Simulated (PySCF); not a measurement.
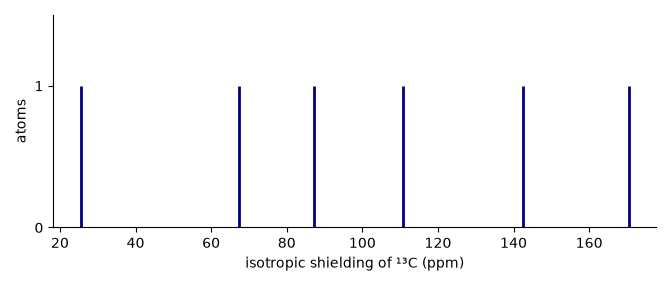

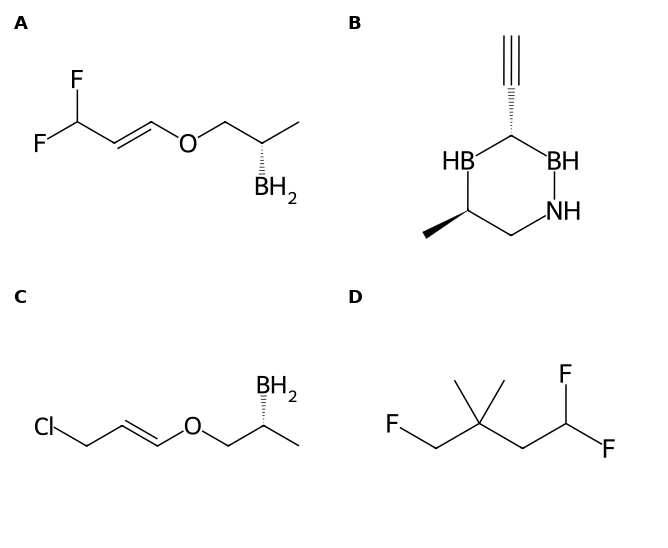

The sticks are computed shieldings of one of the molecules, for one fixed geometry (GFN2-xTB) with near-equal lines merged to their mean. Low shielding means a high chemical shift. Method: GIAO PBE0/pcSseg-1 NMR shielding, non-relativistic, gas phase (PySCF 2.14.0).

> Match the spectrum to a structure.

A, `B[C@@H](C)CO/C=C/C(F)F`. Its 6 C atoms give lines at 25.5, 67.5, 87.3, 110.8, 142.4, 170.4 ppm.

The geometry is semi-empirical. Around B such bond lengths and angles can be off by a tenth of an ångström or more and by several degrees, and values that hang on the shape move with them.

Time and hardware: 4 timed runs behind this (PBE0/pcSseg-1 NMR shielding; inputs of 20 to 21 atoms) took 70 s to 1.8 min of wall time each, on one thread of Arm Neoverse N1. The hosts were shared with other jobs.
